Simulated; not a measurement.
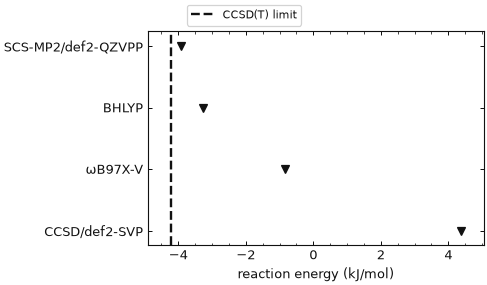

Electronic reaction energy of CH₅AlFN (FC[NH][AlH2]) + CH₄ (C) → C₂H₅F (CCF) + AlNH₄ ([NH2][AlH2]) (SMILES in brackets) at several levels (functionals in def2-TZVPP unless a basis is named), isolated molecules at PBE0-D4 triple-zeta geometries, minima by their frequencies, no zero-point or thermal terms. The line is frozen-core CCSD(T) at the basis limit (MP2 extrapolated from triple and quadruple zeta, plus CCSD(T) less MP2 in a smaller set). No dispersion term is added to BHLYP. The distance of SCS-MP2/def2-QZVPP and CCSD/def2-SVP to the limit includes basis error.

**What do zero-point energy and temperature add?**

Zero-point change 2.5 kJ/mol; at 298.15 K and 1 bar the CCSD(T) limit plus thermal terms gives an enthalpy of reaction of −3.4 and a free energy of −8.3 kJ/mol (harmonic PBE0-D4 modes, ideal gas).

**Give the values.**

```
             level  kJ/mol  less CCSD(T) limit
SCS-MP2/def2-QZVPP    −3.9                 0.3
             BHLYP    −3.3                 1.0
           ωB97X-V    −0.8                 3.4
     CCSD/def2-SVP     4.4                 8.6
     CCSD(T) limit    −4.2                 0.0
```

Known limits of this run: one conformer of each flexible molecule.
